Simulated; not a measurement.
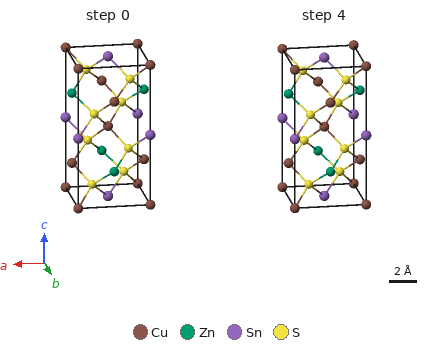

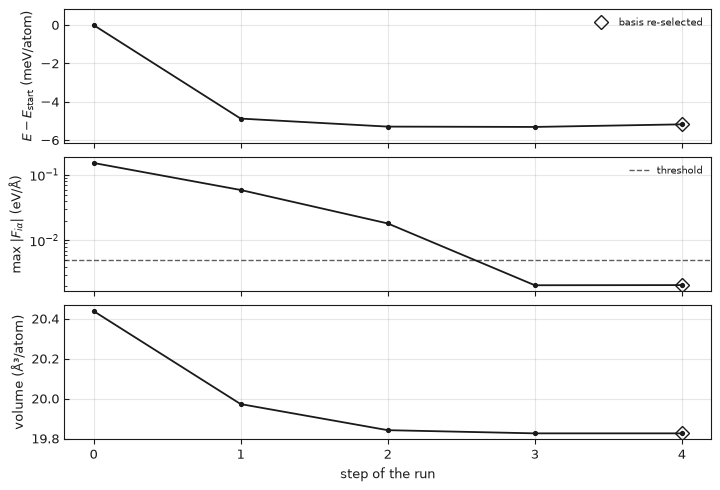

First and last geometry of a relaxation of crystalline ZnCu₂SnS₄ (built on the kesterite type), with the history of the run. Style: ball-and-stick. Shown: the conventional cell (2 times the calculation's cell), from a free direction. Lengths and directions refer to the drawn axes.

Computed with DFT, r2SCAN, plane waves, PAW.

Input file:
```yaml
crystal:
  lattice:
    - [-2.7342380776, 2.7342380776, 5.4676678176]
    - [2.7342380776, -2.7342380776, 5.4676678176]
    - [2.7342380776, 2.7342380776, -5.4676678176]
  atoms:
    - { symbol: Cu, position: [0.0, 0.0, 0.0] }
    - { symbol: Cu, position: [0.75, 0.25, 0.5] }
    - { symbol: Zn, position: [0.25, 0.75, 0.5] }
    - { symbol: Sn, position: [0.5, 0.5, 0.0] }
    - { symbol: S, position: [0.1042747265, 0.628874416, 0.9919145675] }
    - { symbol: S, position: [0.371125584, 0.3630401515, 0.4754003105] }
    - { symbol: S, position: [0.6369598485, 0.112360159, 0.0080854325] }
    - { symbol: S, position: [0.887639841, 0.8957252735, 0.5245996895] }
kpoints:
  mp_grid: { grid: [6, 6, 6] }
hamiltonian:
  xc: r2scan
scf:
  occupations: { method: fermi_dirac, width: 0.02 }
relax:
  f_tol: 0.005
  cell: {}
```

Command:
```bash
dft run input.yaml --threads 2 --pin off --max-ram 29491MiB --backend cpu --events-out ev --progress --plain --runs-dir out
```

> Read the history and describe the run.

It converged. The largest moves relative to the cell, 0.012 Å, are those of S5, S6, S7 and S8. S5 goes roughly along [−1 3 0]. Sn and Cu and Zn stay in place. The volume changes by −3.0 %, with a = b 5.468 → 5.414 Å (−1.0 %), c 10.935 → 10.823 Å (−1.0 %). Among the contacts that change: Sn4–S5 2.473 → 2.439 Å, Zn3–S5 2.368 → 2.340 Å, Cu1–S5 2.320 → 2.302 Å. The space group stays I-4 (No. 82). Over 3 accepted moves (4 points after the start) the energy falls by 5.2 meV per atom. The largest force component goes from 0.15 to 0.0021 eV/Å. Pressure: −2.35 GPa at the start and −0.01 GPa at the end. At 1 point the geometry stayed and the basis and grid were re-selected for the new cell (energy shift of 0.1 meV per atom at most each time). Cost: 110 s on 2 threads of AMD EPYC 7R13 Processor (Zen 3) (shared host), peak memory 1.2 GiB.
